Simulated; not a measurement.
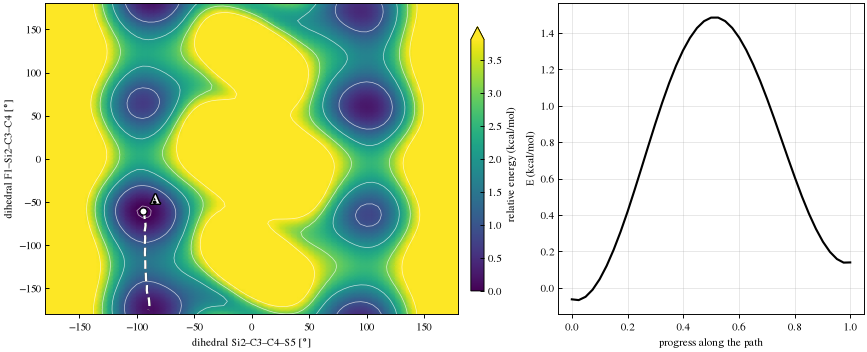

C2H5FSSi, SMILES F[SiH2]CC=S. First axis: dihedral Si2–C3–C4–S5. Second axis: dihedral F1–Si2–C3–C4. Nothing is relaxed (all other coordinates rigid). The grid has 18 × 18 points. Points are written as (first, second). Energies are in kcal/mol, from the lowest grid point. The calculation used RKS PBE-D4/def2-SVP.

In the figure: a smooth colour map with a few white contour lines, a line along the lowest path, one colour for all values above the top of the scale, the energy along the path at the right, the start A. Between grid points the surface is interpolated.

> Describe the path and its barrier.

The easiest path leads from the well at about (−95°, −60°) to the well at about (−90°, −175°), about 0.2 kcal/mol higher (on a rigid scan; wells that are mirror images or exchange like atoms can differ by this much). Its highest point lies about 1.5 kcal/mol above the bottom of the first well on the interpolated surface, at about (−95°, −120°). Seen from the upper well the barrier is about 1.3 kcal/mol. The start is the relaxed structure and all else is held, so a fully relaxed path at this level can only be lower.

Time and hardware: the run behind this (10 atoms in its input) needed 20 min on one thread of Arm Neoverse V1. Command: `dft run input.yaml --threads 1 --pin off --max-ram 2560MiB --backend cpu --events-out ev --progress --plain --runs-dir out`. The host was shared, and the program was a development build.
